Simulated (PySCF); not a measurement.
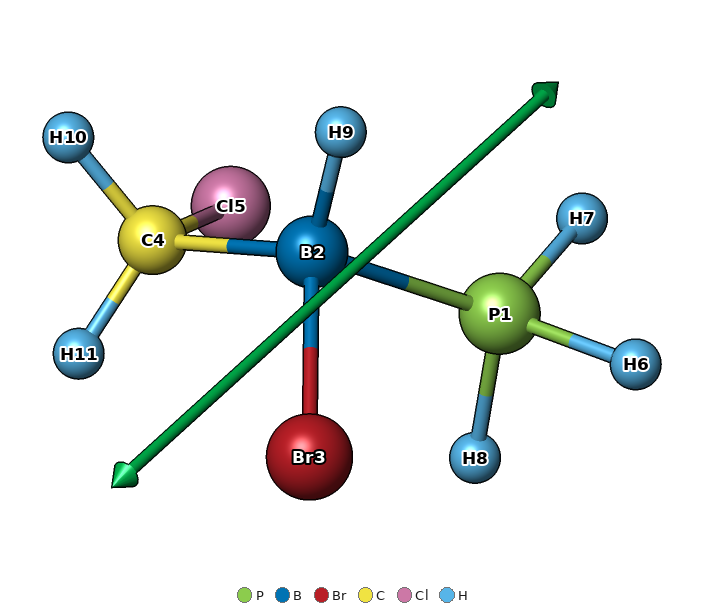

The double arrow shows the direction of the transition dipole to excited singlet state 4 (its length means nothing). The computed structure is the end point of a GFN2-xTB optimisation. No frequency run is at hand to confirm it as a minimum. Method: TDDFT CAM-B3LYP/def2-SVPD, vertical, gas phase, core orbitals frozen in the response (PySCF 2.14.0).

Question: Where does the transition lie, and how strong is it?

Answer: 6.93 eV (179 nm), oscillator strength 0.051, of mixed character, with the largest part HOMO−1 → LUMO (weight 0.38); transition dipole 1.39 D.

The geometry is semi-empirical. Around B, Br, P such bond lengths and angles can be off by a tenth of an ångström or more and by several degrees, and values that hang on the shape move with them.

Timing: the TDDFT CAM-B3LYP/def2-SVPD run behind this (11 atoms in its input) took 28 s of wall time on one thread of Arm Neoverse V2, with a peak memory of 0.75 GiB. The host was shared with other jobs.
